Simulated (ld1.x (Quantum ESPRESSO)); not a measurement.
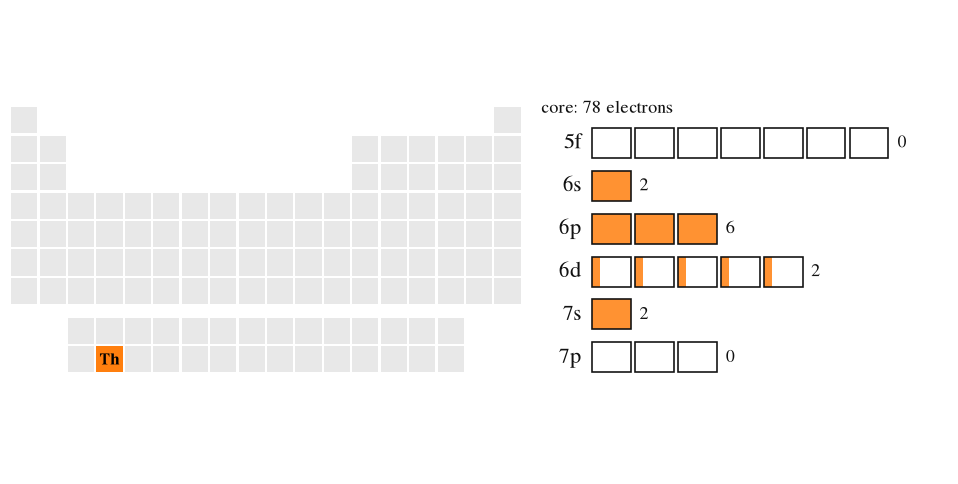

Left, the place of thorium in the periodic table; right, the valence shells of the reference configuration: a box for each of the 2l + 1 orbitals, shaded by the share of the shell that is filled, with the electron count at the right.

# Run report: Th, pseudopotential generation (part 1 of 2)

Thorium (Th, Z = 90), core [Xe] 4f14 5d10, reference valence 5f0 6s2 6p6 6d2 7s2 7p0, valence charge 12. Computed at this level: TM potential, LDA (PZ), scalar-relativistic, made with ld1.x (Quantum ESPRESSO) 7.5.

## The input
```
 &input
   title='Th', zed=90., rel=1, dft='PZ', iswitch=3,
   config='[Rn] 5f0 6d2 7s2 7p0',
   nld=4, rlderiv=3.50, eminld=-5.0, emaxld=5.0, deld=0.02
 /
 &inputp
   pseudotype=2, tm=.true., lloc=2,
   nlcc=.true., new_core_ps=.true.,
   file_pseudopw='Th.UPF', file_wfcaegen='ae.wfc', file_wfcncgen='nc.wfc', file_beta='beta', file_chi='chi'
 /
4
6S  1  0   2.00   0.00  1.90  1.90  0.0
6P  2  1   6.00   0.00  3.20  3.20  0.0
5F  4  3   0.00   0.00  1.22  1.22  0.0
6D  3  2   2.00   0.00  2.60  2.60  0.0
 &test
   configts(1)='5f0 6s2 6p6 6d2 7s2 7p0'
 /
```

## Input of the test run
```
 &input
   title='Th', zed=90., rel=1, dft='PZ', iswitch=2,
   config='[Rn] 5f0 6d2 7s2 7p0'
 /
 &test
   file_pseudo='Th.UPF', nconf=10,
   configts(1)='5f0 6s2 6p6 6d2 7s2 7p0',
   configts(2)='5f0 6s2 6p6 6d2 7s1 7p0',
   configts(3)='5f0 6s2 6p6 6d2 7s0 7p0',
   configts(4)='5f0 6s2 6p6 6d1 7s0 7p0',
   configts(5)='5f1 6s2 6p6 6d1 7s2 7p0',
   configts(6)='5f0 6s2 6p6 6d3 7s1 7p0',
   configts(7)='5f0 6s2 6p6 6d2 7s1.5 7p0',
   configts(8)='5f1 6s2 6p6 6d2 7s0 7p0',
   configts(9)='5f0 6s2 6p6 6d2 7s2 7p0', lsdts(9)=1,
   configts(10)='5f0 6s2 6p6 6d2 7s1 7p0', lsdts(10)=1
 /
```

Launched with:
```bash
ld1.x < Th.in > Th.out
```

## Output
```
     Program LD1 v.7.5
     --------------------------- All-electron run ----------------------------

     Th
     scalar relativistic calculation

     atomic number is 90.00
     dft =PZ   lsd =0 sic =0 latt =0  beta=0.20 tr2=1.0E-14
     Exchange-correlation= PZ
                           (   1   1   0   0   0   0   0)
     mesh =1289 r(mesh) =  99.50325 a.u. xmin = -7.00 dx = 0.01250
     1 Ry =  13.60569312 eV, c = 137.03599908

     n l     nl                  e(Ry)          e(Ha)          e(eV)
     1 0     1S 1( 2.00)     -8083.4838     -4041.7419   -109981.4004
     2 0     2S 1( 2.00)     -1499.0404      -749.5202    -20395.4837
     2 1     2P 1( 6.00)     -1254.3374      -627.1687    -17066.1291
     3 0     3S 1( 2.00)      -375.6835      -187.8417     -5111.4342
     3 1     3P 1( 6.00)      -307.4057      -153.7029     -4182.4677
     4 0     4S 1( 2.00)       -94.3935       -47.1968     -1284.2896
     4 1     4P 1( 6.00)       -72.0769       -36.0384      -980.6559
     3 2     3D 1(10.00)      -246.2382      -123.1191     -3350.2412
     5 0     5S 1( 2.00)       -20.8263       -10.4131      -283.3560
     5 1     5P 1( 6.00)       -14.0045        -7.0023      -190.5413
     4 2     4D 1(10.00)       -48.9803       -24.4902      -666.4114
     6 0     6S 1( 2.00)        -3.3929        -1.6965       -46.1630
     5 2     5D 1(10.00)        -6.6857        -3.3429       -90.9639
     4 3     4F 1(14.00)       -24.2343       -12.1171      -329.7244
     6 1     6P 1( 6.00)        -1.7254        -0.8627       -23.4759
     5 3     5F 1( 0.00)        -0.2931        -0.1465        -3.9874
     6 2     6D 1( 2.00)        -0.2360        -0.1180        -3.2114
     7 0     7S 1( 2.00)        -0.3361        -0.1681        -4.5732
     7 1     7P 1( 0.00)        -0.0983        -0.0491        -1.3369

     final scf error:  5.3E-15 reached in  32 iterations

     Etot =  -52868.530616 Ry,  -26434.265308 Ha, -719313.003428 eV

     Ekin =   61681.628240 Ry,   30840.814120 Ha,  839221.305160 eV
     Encl = -133416.667677 Ry,  -66708.333839 Ha,-1815226.237906 eV
     Eh   =   19746.917358 Ry,    9873.458679 Ha,  268670.497694 eV
     Exc  =    -880.408537 Ry,    -440.204268 Ha,  -11978.568376 eV

     normalization and overlap integrals

     s(1S/1S) =  1.000000  <r> =   0.0141  <r2> =    0.0003  r(max) =   0.0084
     s(2S/2S) =  1.000000  <r> =   0.0592  <r2> =    0.0042  r(max) =   0.0498
     s(2P/2P) =  1.000000  <r> =   0.0549  <r2> =    0.0037  r(max) =   0.0423
     s(3S/3S) =  1.000000  <r> =   0.1528  <r2> =    0.0267  r(max) =   0.1405
     s(3P/3P) =  1.000000  <r> =   0.1566  <r2> =    0.0285  r(max) =   0.1441
     s(4S/4S) =  1.000000  <r> =   0.3318  <r2> =    0.1242  r(max) =   0.3167
     s(4P/4P) =  1.000000  <r> =   0.3567  <r2> =    0.1445  r(max) =   0.3371
     s(3D/3D) =  1.000000  <r> =   0.1422  <r2> =    0.0236  r(max) =   0.1165
     s(5S/5S) =  1.000000  <r> =   0.6968  <r2> =    0.5425  r(max) =   0.6621
     s(5P/5P) =  1.000000  <r> =   0.7848  <r2> =    0.6911  r(max) =   0.7318
     s(4D/4D) =  1.000000  <r> =   0.3709  <r2> =    0.1583  r(max) =   0.3371
     s(6S/6S) =  1.000000  <r> =   1.5311  <r2> =    2.6170  r(max) =   1.4017
     s(5D/5D) =  1.000000  <r> =   0.9291  <r2> =    0.9804  r(max) =   0.8396
     s(4F/4F) =  1.000000  <r> =   0.3703  <r2> =    0.1610  r(max) =   0.2975
     s(6P/6P) =  1.000000  <r> =   1.8761  <r2> =    3.9585  r(max) =   1.6698
     s(5F/5F) =  1.000000  <r> =   1.5980  <r2> =    3.2040  r(max) =   1.1476
     s(6D/6D) =  1.000000  <r> =   3.1448  <r2> =   11.6752  r(max) =   2.4295
     s(7S/7S) =  1.000000  <r> =   4.0393  <r2> =   18.3962  r(max) =   3.4910
     s(7P/7P) =  1.000000  <r> =   5.8437  <r2> =   38.9934  r(max) =   4.8924

     ------------------------ End of All-electron run ------------------------

     --------------------- Generating NC pseudopotential ---------------------

      Generating local pot.: lloc=2, matching radius rcloc =   2.6000

      Computing core charge for nlcc:

       r > 1.25 : true rho core
      Core charge pseudized with two Bessel functions
      Integrated core pseudo-charge :  26.90

      Wfc   6S  rcut= 1.916  Using Troullier-Martins method

      Wfc   6P  rcut= 3.239  Using Troullier-Martins method

      Wfc   5F  rcut= 1.222  Using Troullier-Martins method

     ------------------- End of pseudopotential generation -------------------

     --------------------------- All-electron run ----------------------------

     Th
     scalar relativistic calculation

     atomic number is 90.00
     dft =PZ   lsd =0 sic =0 latt =0  beta=0.20 tr2=1.0E-14
     Exchange-correlation= PZ
                           (   1   1   0   0   0   0   0)
     mesh =1289 r(mesh) =  99.50325 a.u. xmin = -7.00 dx = 0.01250
     1 Ry =  13.60569312 eV, c = 137.03599908

     n l     nl                  e(Ry)          e(Ha)          e(eV)
     1 0     1S 1( 2.00)     -8083.4838     -4041.7419   -109981.4004
     2 0     2S 1( 2.00)     -1499.0404      -749.5202    -20395.4837
     2 1     2P 1( 6.00)     -1254.3374      -627.1687    -17066.1291
     3 0     3S 1( 2.00)      -375.6835      -187.8417     -5111.4342
     3 1     3P 1( 6.00)      -307.4057      -153.7029     -4182.4677
     4 0     4S 1( 2.00)       -94.3935       -47.1968     -1284.2896
     4 1     4P 1( 6.00)       -72.0769       -36.0384      -980.6559
     3 2     3D 1(10.00)      -246.2382      -123.1191     -3350.2412
     5 0     5S 1( 2.00)       -20.8263       -10.4131      -283.3560
     5 1     5P 1( 6.00)       -14.0045        -7.0023      -190.5413
     4 2     4D 1(10.00)       -48.9803       -24.4902      -666.4114
     6 0     6S 1( 2.00)        -3.3929        -1.6965       -46.1630
     5 2     5D 1(10.00)        -6.6857        -3.3429       -90.9639
     4 3     4F 1(14.00)       -24.2343       -12.1171      -329.7244
     6 1     6P 1( 6.00)        -1.7254        -0.8627       -23.4759
     5 3     5F 1( 0.00)        -0.2931        -0.1465        -3.9874
     6 2     6D 1( 2.00)        -0.2360        -0.1180        -3.2114
     7 0     7S 1( 2.00)        -0.3361        -0.1681        -4.5732
     7 1     7P 1( 0.00)        -0.0983        -0.0491        -1.3369

     final scf error:  5.3E-15 reached in  32 iterations

     Etot =  -52868.530616 Ry,  -26434.265308 Ha, -719313.003428 eV

     Ekin =   61681.628240 Ry,   30840.814120 Ha,  839221.305160 eV
     Encl = -133416.667677 Ry,  -66708.333839 Ha,-1815226.237906 eV
     Eh   =   19746.917358 Ry,    9873.458679 Ha,  268670.497694 eV
     Exc  =    -880.408537 Ry,    -440.204268 Ha,  -11978.568376 eV

     normalization and overlap integrals

     s(1S/1S) =  1.000000  <r> =   0.0141  <r2> =    0.0003  r(max) =   0.0084
     s(2S/2S) =  1.000000  <r> =   0.0592  <r2> =    0.0042  r(max) =   0.0498
     s(2P/2P) =  1.000000  <r> =   0.0549  <r2> =    0.0037  r(max) =   0.0423
     s(3S/3S) =  1.000000  <r> =   0.1528  <r2> =    0.0267  r(max) =   0.1405
     s(3P/3P) =  1.000000  <r> =   0.1566  <r2> =    0.0285  r(max) =   0.1441
     s(4S/4S) =  1.000000  <r> =   0.3318  <r2> =    0.1242  r(max) =   0.3167
     s(4P/4P) =  1.000000  <r> =   0.3567  <r2> =    0.1445  r(max) =   0.3371
     s(3D/3D) =  1.000000  <r> =   0.1422  <r2> =    0.0236  r(max) =   0.1165
     s(5S/5S) =  1.000000  <r> =   0.6968  <r2> =    0.5425  r(max) =   0.6621
     s(5P/5P) =  1.000000  <r> =   0.7848  <r2> =    0.6911  r(max) =   0.7318
     s(4D/4D) =  1.000000  <r> =   0.3709  <r2> =    0.1583  r(max) =   0.3371
     s(6S/6S) =  1.000000  <r> =   1.5311  <r2> =    2.6170  r(max) =   1.4017
     s(5D/5D) =  1.000000  <r> =   0.9291  <r2> =    0.9804  r(max) =   0.8396
     s(4F/4F) =  1.000000  <r> =   0.3703  <r2> =    0.1610  r(max) =   0.2975
     s(6P/6P) =  1.000000  <r> =   1.8761  <r2> =    3.9585  r(max) =   1.6698
     s(5F/5F) =  1.000000  <r> =   1.5980  <r2> =    3.2040  r(max) =   1.1476
     s(6D/6D) =  1.000000  <r> =   3.1448  <r2> =   11.6752  r(max) =   2.4295
     s(7S/7S) =  1.000000  <r> =   4.0393  <r2> =   18.3962  r(max) =   3.4910
     s(7P/7P) =  1.000000  <r> =   5.8437  <r2> =   38.9934  r(max) =   4.8924

     ------------------------ End of All-electron run ------------------------

     Computing logarithmic derivative in   3.51296

       Warning: n=1, l=0 expected 0 nodes, found 1
       Setting wfc to zero for this iteration
       (This warning will only be printed once per wavefunction)

       Warning: n=2, l=1 expected 0 nodes, found 1
       Setting wfc to zero for this iteration
       (This warning will only be printed once per wavefunction)

     Computing logarithmic derivative in   3.51296
     Computing the partial wave expansion
     R is outside the sphere for l=    0 j= 0.00
     R is outside the sphere for l=    1 j= 0.00
       no projector for channel:   2
     R is outside the sphere for l=    3 j= 0.00

     ---------------------- Testing the pseudopotential ----------------------

     Th
     scalar relativistic calculation

     atomic number is 90.00   valence charge is 12.00
     dft =PZ   lsd =0 sic =0 latt =0  beta=0.20 tr2=1.0E-14
     mesh =1289 r(mesh) =  99.50325 xmin = -7.00 dx = 0.01250

     n l     nl             e AE (Ry)        e PS (Ry)    De AE-PS (Ry)
     4 3     5F   1( 0.00)       -0.29307       -0.29293       -0.00014
     1 0     6S   1( 2.00)       -3.39292       -3.39293        0.00001
     2 1     6P   1( 6.00)       -1.72545       -1.72545       -0.00000
     3 2     6D   1( 2.00)       -0.23603       -0.23603       -0.00000
     2 0     7S   1( 2.00)       -0.33612       -0.36667        0.03055  !
     3 1     7P   1( 0.00)       -0.09826       -0.10290        0.00464

     eps = 3.5E-15  iter = 18

     Etot =  -52868.530616 Ry,  -26434.265308 Ha, -719313.003428 eV
     Etotps =  -137.940377 Ry,     -68.970188 Ha,   -1876.774438 eV

     Ekin =      16.137179 Ry,       8.068589 Ha,     219.557499 eV
     Encl =    -128.171578 Ry,     -64.085789 Ha,   -1743.863153 eV
     Ehrt =      57.371925 Ry,      28.685963 Ha,     780.584806 eV
     Ecxc =     -76.716407 Ry,     -38.358203 Ha,   -1043.779885 eV
     (Ecc =     -63.880053 Ry,     -31.940026 Ha,    -869.132393 eV)
     Epseu=      -6.561496 Ry,      -3.280748 Ha,     -89.273704 eV

     ---------------------- End of pseudopotential test ----------------------
```

## Output of the test run (extracts)
```
     ---------------------- Testing the pseudopotential ----------------------

     Th
     scalar relativistic calculation

     atomic number is 90.00   valence charge is 12.00
     dft =PZ   lsd =0 sic =0 latt =0  beta=0.20 tr2=1.0E-14
     mesh =1289 r(mesh) =  99.50325 xmin = -7.00 dx = 0.01250

     n l     nl             e AE (Ry)        e PS (Ry)    De AE-PS (Ry)
     4 3     5F   1( 0.00)       -0.29307       -0.29293       -0.00014
     1 0     6S   1( 2.00)       -3.39292       -3.39293        0.00001
     2 1     6P   1( 6.00)       -1.72545       -1.72545       -0.00000
     3 2     6D   1( 2.00)       -0.23603       -0.23603       -0.00000
     2 0     7S   1( 2.00)       -0.33612       -0.36667        0.03055  !
     3 1     7P   1( 0.00)       -0.09826       -0.10290        0.00464

     eps = 3.9E-15  iter = 18

     Etot =  -52868.530616 Ry,  -26434.265308 Ha, -719313.003428 eV
     Etotps =  -137.940377 Ry,     -68.970188 Ha,   -1876.774436 eV

     Ekin =      16.137179 Ry,       8.068589 Ha,     219.557500 eV
     Encl =    -128.171578 Ry,     -64.085789 Ha,   -1743.863152 eV
     Ehrt =      57.371925 Ry,      28.685962 Ha,     780.584805 eV
     Ecxc =     -76.716407 Ry,     -38.358203 Ha,   -1043.779885 eV
     (Ecc =     -63.880053 Ry,     -31.940026 Ha,    -869.132393 eV)
     Epseu=      -6.561496 Ry,      -3.280748 Ha,     -89.273704 eV

     ---------------------- End of pseudopotential test ----------------------

     ---------------------- Testing the pseudopotential ----------------------

     Th
     scalar relativistic calculation

     atomic number is 90.00   valence charge is 12.00
     dft =PZ   lsd =0 sic =0 latt =0  beta=0.20 tr2=1.0E-14
     mesh =1289 r(mesh) =  99.50325 xmin = -7.00 dx = 0.01250

     n l     nl             e AE (Ry)        e PS (Ry)    De AE-PS (Ry)
     4 3     5F   1( 0.00)       -0.73691       -0.77121        0.03431  !
     1 0     6S   1( 2.00)       -3.83927       -3.87181        0.03254  !
     2 1     6P   1( 6.00)       -2.16959       -2.19872        0.02913  !
     3 2     6D   1( 2.00)       -0.64933       -0.67239        0.02306  !
     2 0     7S   1( 1.00)       -0.71419       -0.77795        0.06376  !
     3 1     7P   1( 0.00)       -0.41514       -0.44766        0.03252  !

     eps = 5.7E-15  iter = 15

     Etot =  -52868.009188 Ry,  -26434.004594 Ha, -719305.909038 eV
     Etotps =  -137.372573 Ry,     -68.686286 Ha,   -1869.049069 eV
     dEtot_ae =       0.521428 Ry
     dEtot_ps =       0.567804 Ry,   Delta E=      -0.046376 Ry

     Ekin =      15.982758 Ry,       7.991379 Ha,     217.456494 eV
     Encl =    -122.581783 Ry,     -61.290892 Ha,   -1667.810127 eV
     Ehrt =      52.021232 Ry,      26.010616 Ha,     707.784921 eV
     Ecxc =     -76.237969 Ry,     -38.118985 Ha,   -1037.270417 eV
     (Ecc =     -63.880053 Ry,     -31.940026 Ha,    -869.132393 eV)
     Epseu=      -6.556810 Ry,      -3.278405 Ha,     -89.209940 eV

     ---------------------- End of pseudopotential test ----------------------

     ---------------------- Testing the pseudopotential ----------------------

     Th
     scalar relativistic calculation

     atomic number is 90.00   valence charge is 12.00
     dft =PZ   lsd =0 sic =0 latt =0  beta=0.20 tr2=1.0E-14
     mesh =1289 r(mesh) =  99.50325 xmin = -7.00 dx = 0.01250

     n l     nl             e AE (Ry)        e PS (Ry)    De AE-PS (Ry)
     4 3     5F   1( 0.00)       -1.24217       -1.32336        0.08119  !
     1 0     6S   1( 2.00)       -4.34841       -4.42397        0.07556  !
     2 1     6P   1( 6.00)       -2.67314       -2.74019        0.06705  !
     3 2     6D   1( 2.00)       -1.11047       -1.16458        0.05411  !
     2 0     7S   1( 0.00)       -1.12429       -1.23842        0.11413  !
     3 1     7P   1( 0.00)       -0.76441       -0.84339        0.07898  !

     eps = 2.5E-15  iter = 10

     Etot =  -52867.091889 Ry,  -26433.545945 Ha, -719293.428548 eV
     Etotps =  -136.368210 Ry,     -68.184105 Ha,   -1855.384017 eV
     dEtot_ae =       1.438727 Ry
     dEtot_ps =       1.572167 Ry,   Delta E=      -0.133440 Ry

     Ekin =      15.645286 Ry,       7.822643 Ha,     212.864967 eV
     Encl =    -116.167515 Ry,     -58.083757 Ha,   -1580.539556 eV
     Ehrt =      46.385526 Ry,      23.192763 Ha,     631.107232 eV
     Ecxc =     -75.661318 Ry,     -37.830659 Ha,   -1029.424672 eV
     (Ecc =     -63.880053 Ry,     -31.940026 Ha,    -869.132393 eV)
     Epseu=      -6.570190 Ry,      -3.285095 Ha,     -89.391988 eV

     ---------------------- End of pseudopotential test ----------------------

     ---------------------- Testing the pseudopotential ----------------------

     Th
     scalar relativistic calculation

     atomic number is 90.00   valence charge is 12.00
     dft =PZ   lsd =0 sic =0 latt =0  beta=0.20 tr2=1.0E-14
     mesh =1289 r(mesh) =  99.50325 xmin = -7.00 dx = 0.01250

     n l     nl             e AE (Ry)        e PS (Ry)    De AE-PS (Ry)
     4 3     5F   1( 0.00)       -1.92221       -2.00301        0.08080  !
     1 0     6S   1( 2.00)       -5.03634       -5.11218        0.07584  !
     2 1     6P   1( 6.00)       -3.33939       -3.41041        0.07102  !
     3 2     6D   1( 1.00)       -1.69628       -1.76167        0.06539  !
     2 0     7S   1( 0.00)       -1.62433       -1.78062        0.15629  !
     3 1     7P   1( 0.00)       -1.19248       -1.30893        0.11645  !

     eps = 9.7E-15  iter =  8

     Etot =  -52865.693292 Ry,  -26432.846646 Ha, -719274.399663 eV
     Etotps =  -134.909587 Ry,     -67.454794 Ha,   -1835.538446 eV
     dEtot_ae =       2.837324 Ry
     dEtot_ps =       3.030789 Ry,   Delta E=      -0.193465 Ry

     Ekin =      14.580537 Ry,       7.290268 Ha,     198.378309 eV
     Encl =    -107.749186 Ry,     -53.874593 Ha,   -1466.002365 eV
     Ehrt =      39.944373 Ry,      19.972186 Ha,     543.470876 eV
     Ecxc =     -75.032937 Ry,     -37.516468 Ha,   -1020.875112 eV
     (Ecc =     -63.880053 Ry,     -31.940026 Ha,    -869.132393 eV)
     Epseu=      -6.652374 Ry,      -3.326187 Ha,     -90.510154 eV

     ---------------------- End of pseudopotential test ----------------------

     ---------------------- Testing the pseudopotential ----------------------

     Th
     scalar relativistic calculation

     atomic number is 90.00   valence charge is 12.00
     dft =PZ   lsd =0 sic =0 latt =0  beta=0.20 tr2=1.0E-14
     mesh =1289 r(mesh) =  99.50325 xmin = -7.00 dx = 0.01250

     n l     nl             e AE (Ry)        e PS (Ry)    De AE-PS (Ry)
     4 3     5F   1( 1.00)       -0.10362       -0.11122        0.00760  !
     1 0     6S   1( 2.00)       -3.20142       -3.21267        0.01125  !
     2 1     6P   1( 6.00)       -1.58339       -1.58716        0.00377
     3 2     6D   1( 1.00)       -0.18356       -0.19232        0.00876  !
     2 0     7S   1( 2.00)       -0.31123       -0.33463        0.02341  !
     3 1     7P   1( 0.00)       -0.09216       -0.09541        0.00325

     eps = 2.7E-15  iter = 22

     Etot =  -52868.519777 Ry,  -26434.259889 Ha, -719312.855954 eV
     Etotps =  -137.925744 Ry,     -68.962872 Ha,   -1876.575352 eV
     dEtot_ae =       0.010839 Ry
     dEtot_ps =       0.014632 Ry,   Delta E=      -0.003793 Ry

     Ekin =      22.823611 Ry,      11.411806 Ha,     310.531049 eV
     Encl =    -129.726391 Ry,     -64.863195 Ha,   -1765.017464 eV
     Ehrt =      58.785706 Ry,      29.392853 Ha,     799.820270 eV
     Ecxc =     -77.195942 Ry,     -38.597971 Ha,   -1050.304291 eV
     (Ecc =     -63.880053 Ry,     -31.940026 Ha,    -869.132393 eV)
     Epseu=     -12.612729 Ry,      -6.306364 Ha,    -171.604915 eV

     ---------------------- End of pseudopotential test ----------------------
```

(Continued in part 2.) Outcome of the run: generated; the pseudo-atom misses its reference levels by up to 0.42 eV (7s, which has no pseudo-wave of its own); ld1.x warns of wrong node counts.

Cost: the calculation behind this took 3.8 s on one thread (processor not recorded).
